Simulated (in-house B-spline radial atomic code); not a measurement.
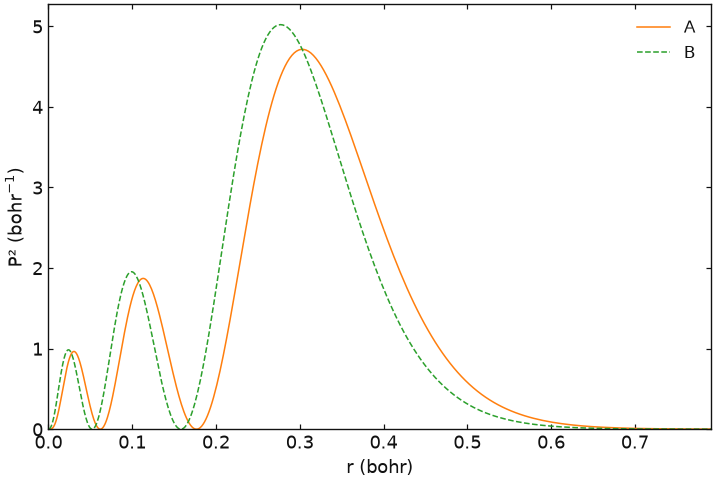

The uranium ion U⁵⁹⁺ in the configuration 1s1 2s2 2p6 3s2 3p6 3d10 4s2 4p4 (open shells shared over both j by 2j + 1). Level of theory: Dirac-Hartree-Fock, average of configuration, Fermi nucleus, basis-set limit. Computed with an in-house B-spline radial code.

```
Z = 92
electrons = 33.0
configuration = 1s1 2s2 2p6 3s2 3p6 3d10 4s2 4p4
hamiltonian = dirac
method = hf
spin_polarised = False
nucleus = fermi
rms_radius = 5.8571
mass_number = 238
atomic_mass = 238.050786936
speed_of_light = 137.035999084
```

The plot shows the radial probability densities P² (large components) of 4p3/2 and 4p1/2.

### Which curve belongs to which orbital?

A is 4p3/2; B is 4p1/2. 4p1/2: outer maximum at 0.277 bohr, ⟨r⟩ = 0.280 bohr, 2 nodes, eigenvalue −4202 eV; 4p3/2: outer maximum at 0.303 bohr, ⟨r⟩ = 0.304 bohr, 2 nodes, eigenvalue −3875 eV.

Run time: the run behind this took 0.3 s on one thread (processor not recorded).
